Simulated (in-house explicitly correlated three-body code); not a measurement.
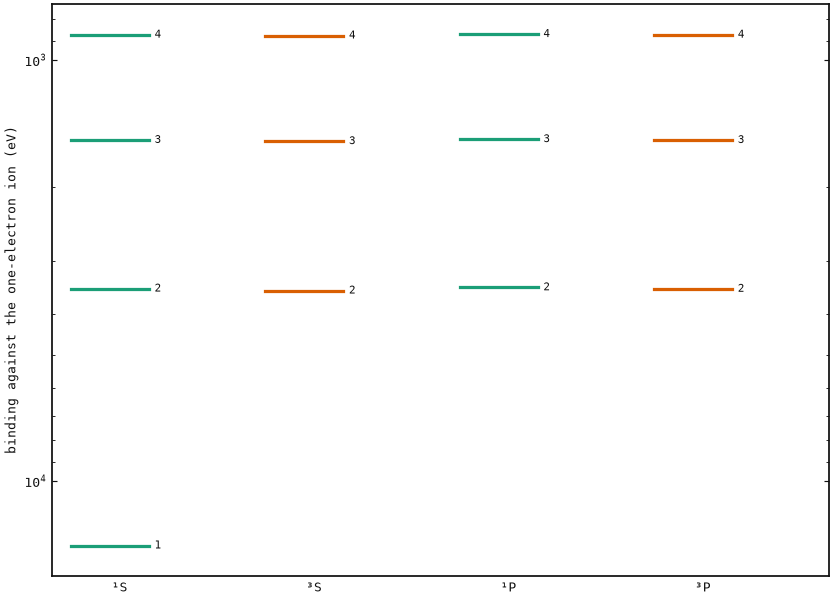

Two electrons around a point charge Z = 32.953. Computed variationally in 260 exponentially correlated functions with an in-house code, non-relativistic, converged to about 10⁻⁸ of the energy. The plot shows the bound S and P states that converged, by term and principal number n, on a logarithmic scale of binding.

Describe the level scheme.

The ground state is bound by 14.22 keV. The n = 2 states drawn run, from the deepest, 2 ³S (3526 eV), 2 ³P (3493 eV), 2 ¹S (3489 eV), 2 ¹P (3465 eV). Exchange puts 2 ³S below 2 ¹S by 37.5 eV and 2 ³P below 2 ¹P by 28.4 eV. Quantum defects n − (Z − 1)/√(2 E(binding)): 2 ³S 0.015, 2 ³P 0.006, 2 ¹S 0.005, 2 ¹P −0.002.

The calculation behind this took 68 s of wall time on one thread of Arm Neoverse N1. The host was shared with other jobs, which can slow a run.
